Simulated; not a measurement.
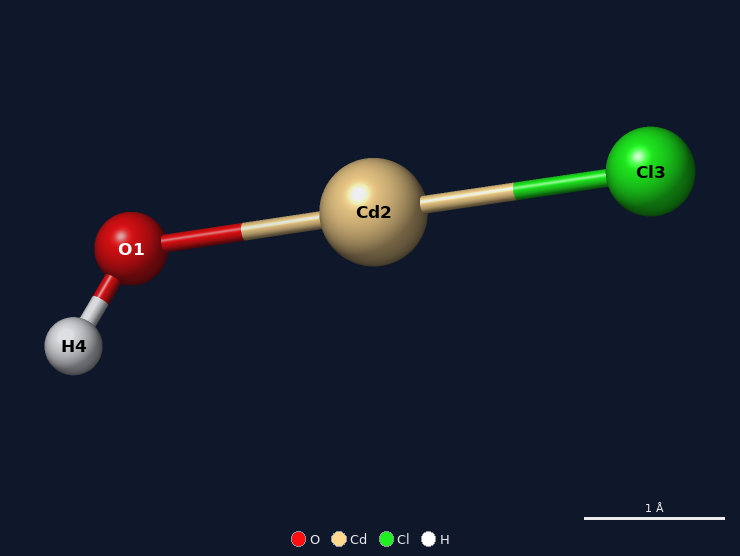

Simulated data, not a measurement (program: the program).

Atoms carry their numbers in the input. Geometry: atoms displaced at random (about 0.09 Å) from a stationary point of PBE0-D4.

Which atoms are bonded, and how long are the bonds?

| bond | length (Å) |
| --- | --- |
| O1–Cd2 | 1.881 |
| O1–H4 | 0.832 |
| Cd2–Cl3 | 2.149 |

The PBE-D4/def2-TZVPP run behind this (4 atoms in its input) took 0.6 s (wall time) on 4 threads (processor not recorded). The program was a development build.
